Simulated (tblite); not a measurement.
# C₅H₁₂BNSi: frequency calculation

- system: C₅H₁₂BNSi
- method: GFN2-xTB harmonic vibrations, gas phase (tblite 0.8.0)

It belongs to a series of runs on one base structure; here: BH inserted into a C-N bond.

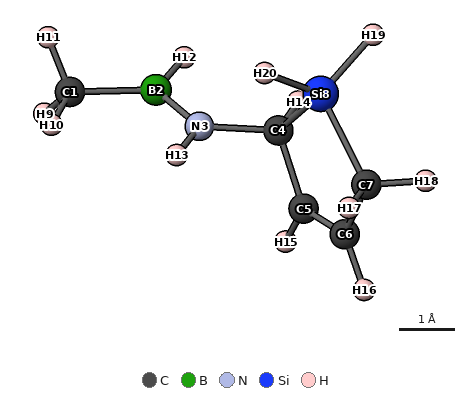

Fig. 1: The structure as given in the input (ball-and-stick view, seen at a tilt; atoms are numbered from 1 in the order of the input).

## Input file
```
{"job": {"kind": "ir", "xc": "GFN2-xTB", "basis": "xTB"}, "charge": 0, "multiplicity": 1}
C     -3.355405     0.684871     1.131222
B     -2.266904     0.249607     0.062500
N     -0.947718     0.113888     0.437223
C      0.187103    -0.262002    -0.388493
C      0.872003    -1.483729     0.169283
C      2.154000    -1.416285     0.484025
C      2.898483    -0.133066     0.257749
Si     1.585637     1.060959    -0.447579
H     -4.149761    -0.056057     1.207623
H     -2.946757     0.831296     2.129678
H     -3.836750     1.615884     0.835174
H     -2.558271     0.041244    -1.056815
H     -0.669276     0.279923     1.394784
H     -0.210592    -0.494054    -1.381140
H      0.275193    -2.372312     0.318036
H      2.695988    -2.257148     0.894419
H      3.345129     0.207211     1.194208
H      3.730284    -0.305161    -0.427407
H      1.895648     1.517828    -1.803150
H      1.296815     2.187780     0.443202
```

The first line tells a small driver script what to run in tblite; the rest is the geometry in Å.

Run on 1 CPU thread, shared host.

Launched with:
```bash
OMP_NUM_THREADS=1 python <driver script> task.json out
```

## Log
```
mode    cm-1     km/mol
  1      39.4      0.13
  2      56.3      0.64
  3      98.8      0.59
  4     119.6      4.90
  5     156.6      0.46
  6     265.6      0.45
  7     291.0      0.48
  8     344.6      3.72
  9     434.8     11.41
 10     458.4     21.94
 11     496.1     23.33
 12     533.8     19.36
 13     614.9     57.37
 14     641.2     21.49
 15     642.3    177.88
 16     715.8     72.20
 17     733.6      4.34
 18     766.8    169.31
 19     784.5     78.16
 20     793.9     48.17
 21     817.2     26.37
 22     824.2     25.80
 23     882.4     95.20
 24     903.3      0.15
 25     979.7      4.76
 26     999.4     11.66
 27    1025.1      4.20
 28    1048.7     24.32
 29    1093.6     25.47
 30    1098.8     12.50
 31    1129.3     17.68
 32    1198.8     12.75
 33    1223.8     16.06
 34    1240.7     11.76
 35    1306.2      2.90
 36    1326.5     44.70
 37    1395.8     21.63
 38    1463.4     15.41
 39    1478.0    280.76
 40    1505.2      0.11
 41    1517.3     20.79
 42    1708.8     21.02
 43    2251.6    358.91
 44    2262.9    285.16
 45    2589.7    178.65
 46    2930.0     38.76
 47    2954.5     38.04
 48    2980.4     29.59
 49    3007.6     48.33
 50    3013.9     72.54
 51    3023.8     28.26
 52    3054.4     33.27
 53    3073.6     81.02
 54    3415.4      6.49
```

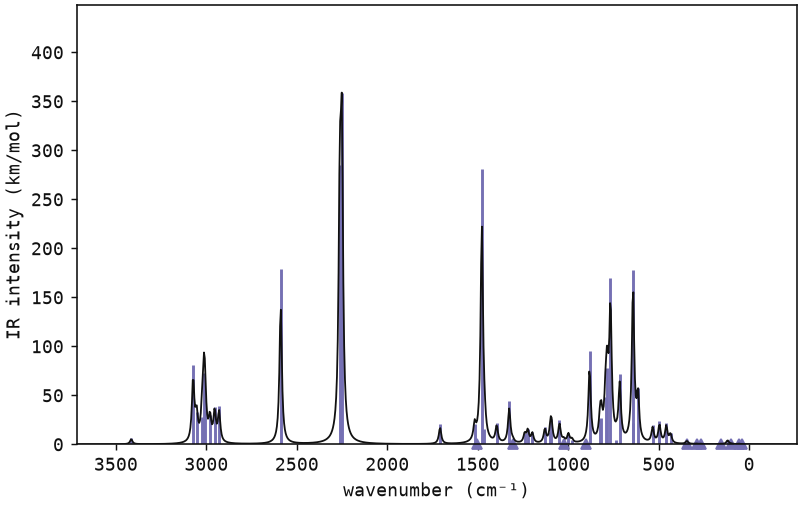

Fig. 2: Harmonic infrared spectrum, unscaled: sticks (degenerate modes added up, dark ones marked on the axis) with a Lorentzian envelope of 16 cm⁻¹ full width, scaled to the tallest stick. 54 modes from 39 to 3415 cm⁻¹, none imaginary. The strongest line is at 2252 cm⁻¹ (359 km/mol).

## Key numbers

```json
{"quantity": "outcome", "value": "converged"}
{"quantity": "total energy", "value": "−617.7852 eV"}
{"quantity": "zero-point energy", "value": "99.6590 kcal/mol"}
{"quantity": "wall time", "value": "0.93 s"}
{"quantity": "peak memory", "value": "0.18 GiB"}
```

Hardware: one thread of Intel Xeon Platinum 8375C. The machine was shared with other jobs.
